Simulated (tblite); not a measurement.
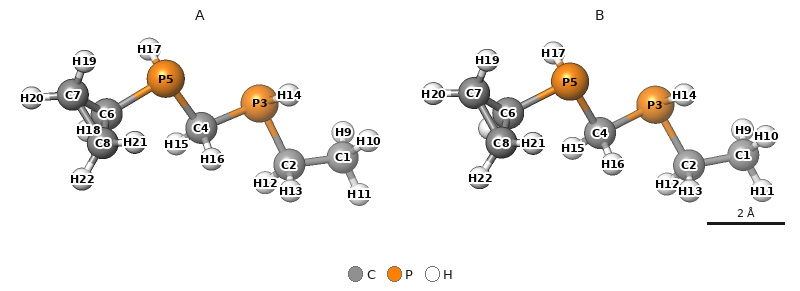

Two geometries of C6H14P2, drawn at one scale. One is the start of a relaxation, the other its converged end. A ball-and-stick model, seen at a tilt.

These are results of GFN2-xTB geometry optimisation, gas phase (tblite 0.8.0), not measurements. 

> Which of the two is the end point?

Structure B is the relaxed one. The energy falls by 0.102 eV in 72 geometry steps. The atom that moves furthest after the best rigid fit is H14 (0.17 Å). Largest moves by element: H 0.17 Å, P 0.15 Å, C 0.14 Å. Near-neighbour distances that change, for instance: P3–H14 1.423 → 1.402 Å, C2–P3 1.845 → 1.864 Å, C1–C2 1.507 → 1.523 Å, C4–P5 1.846 → 1.860 Å. Among the angles between lasting bonds that change: P3–C4–P5 113.9° → 108.0°, C6–P5–H17 99.5° → 95.5°, C4–P5–H17 97.8° → 94.9°.
